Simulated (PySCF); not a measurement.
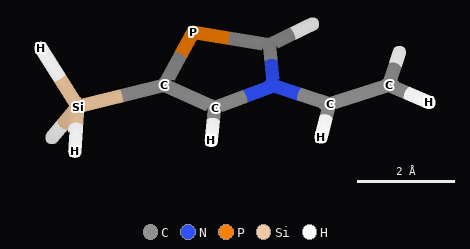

**Figure 1.** The input geometry (stick view, seen at a tilt).

**NMR shielding calculation of C5H8NPSi**

The run: NMR shielding calculation of C5H8NPSi, SMILES C=Cn1cpc([SiH3])c1. Method and program: GIAO PW91/pcSseg-1 NMR shielding, non-relativistic, gas phase (PySCF 2.14.0).

Some settings of this run were made unusual or wrong on purpose. The geometry comes from this level: GFN2-xTB.

**Input file**
```
{"job": {"kind": "nmr", "xc": "PW91", "basis": "pcSseg-1", "pop": false, "grid": 0, "scf": {"aux": "def2-universal-jfit", "max_cycle": 73}}, "charge": 0, "multiplicity": 1}
C     -3.198587     0.451864    -0.019477
C     -1.944513     0.709645    -0.366722
N     -0.813869     0.031763     0.063079
C     -0.797770    -1.025634     0.921969
P      0.763558    -1.637207     1.249898
C      1.442925    -0.394192     0.164539
Si     3.268503    -0.177128    -0.212810
C      0.440963     0.370909    -0.349172
H     -3.472498    -0.338454     0.655528
H     -4.002941     1.043522    -0.414592
H     -1.716586     1.516873    -1.050580
H     -1.721950    -1.396987     1.324268
H      3.790423    -1.400001    -0.827277
H      3.994457     0.110920     1.026301
H      3.400368     0.948049    -1.144134
H      0.559918     1.195001    -1.032229
```

The first line tells a small driver script what to run in PySCF; the rest is the geometry in Å.

Command:
```bash
OMP_NUM_THREADS=1 python <driver script> task.json out
```

**The program's output**
```
final grid: 14704 points
cycle   1  E = -880.5727493546  dE =  1.042e+00  |g| = 6.166e-01  |ddm| = 4.017e+00
cycle   2  E = -880.3149318557  dE =  2.578e-01  |g| = 1.146e+00  |ddm| = 1.626e+00
cycle   3  E = -880.6550240439  dE = -3.401e-01  |g| = 2.565e-01  |ddm| = 1.281e+00
cycle   4  E = -880.6698850172  dE = -1.486e-02  |g| = 9.017e-02  |ddm| = 2.914e-01
cycle   5  E = -880.6716907719  dE = -1.806e-03  |g| = 5.257e-02  |ddm| = 1.888e-01
cycle   6  E = -880.6724984773  dE = -8.077e-04  |g| = 1.081e-02  |ddm| = 6.058e-02
cycle   7  E = -880.6725121434  dE = -1.367e-05  |g| = 8.025e-03  |ddm| = 1.940e-02
cycle   8  E = -880.6725307186  dE = -1.858e-05  |g| = 1.139e-03  |ddm| = 9.389e-03
cycle   9  E = -880.6725310208  dE = -3.022e-07  |g| = 4.709e-04  |ddm| = 1.476e-03
cycle  10  E = -880.6725310756  dE = -5.487e-08  |g| = 1.223e-04  |ddm| = 5.426e-04
cycle  11  E = -880.6725310776  dE = -2.000e-09  |g| = 8.337e-05  |ddm| = 1.668e-04
cycle  12  E = -880.6725310794  dE = -1.723e-09  |g| = 2.185e-05  |ddm| = 8.129e-05
cycle  13  E = -880.6725310795  dE = -1.003e-10  |g| = 7.538e-06  |ddm| = 2.688e-05
converged SCF energy = -880.6725310795

GIAO shielding tensors (ppm)
atom      isotropic    diamagn.    paramagn.     s11        s22        s33       span
  0 C       80.762     254.271    -173.508    -11.687     87.311    166.662    178.349
  1 C       47.251     250.196    -202.944    -57.011     77.434    121.331    178.342
  2 N       31.905     332.902    -300.997    -39.106     -8.948    143.770    182.876
  3 C       31.079     258.187    -227.108   -107.566     61.476    139.328    246.895
  4 P      134.835     969.847    -835.013    -38.879     42.997    400.387    439.266
  5 C       47.748     268.631    -220.883    -55.038     29.697    168.586    223.624
  6 Si     411.575     881.535    -469.960    383.987    398.178    452.561     68.574
  7 C       41.926     253.915    -211.989    -36.102     64.392     97.487    133.589
  8 H       26.258      32.303      -6.045     23.338     24.862     30.573      7.235
  9 H       26.716      27.687      -0.971     25.105     25.564     29.478      4.374
 10 H       24.697      31.684      -6.987     20.414     24.680     28.999      8.585
 11 H       22.942      33.899     -10.957     19.895     20.708     28.221      8.326
 12 H       26.887      28.408      -1.521     23.376     25.352     31.934      8.558
 13 H       26.886      28.405      -1.519     23.377     25.349     31.930      8.553
 14 H       27.121      28.922      -1.802     23.271     26.229     31.862      8.591
 15 H       24.364      35.268     -10.904     20.505     24.544     28.042      7.537
```

**What the run reported**

| quantity | value |
| --- | --- |
| outcome | converged |
| total energy | −880.672531 hartree |
| HOMO | −5.70 eV |
| LUMO | −2.09 eV |
| dipole moment | 2.95 D |
| isotropic shielding, C | 31.1 to 80.8 ppm |
| isotropic shielding, N | 31.9 ppm |
| isotropic shielding, P | 134.8 ppm |
| isotropic shielding, Si | 411.6 ppm |
| isotropic shielding, H | 22.9 to 27.1 ppm |
| hardware | 1 CPU thread, shared host |
| wall time | 15 s |
| peak memory | 0.65 GiB |

**What went wrong**

Some settings of this run were drawn to be unusual or wrong; see grid = 0. It converged; results that depend on the unusual settings are not reference values.

Hardware used: one thread of Intel Xeon Platinum 8375C. The machine was shared with other jobs.
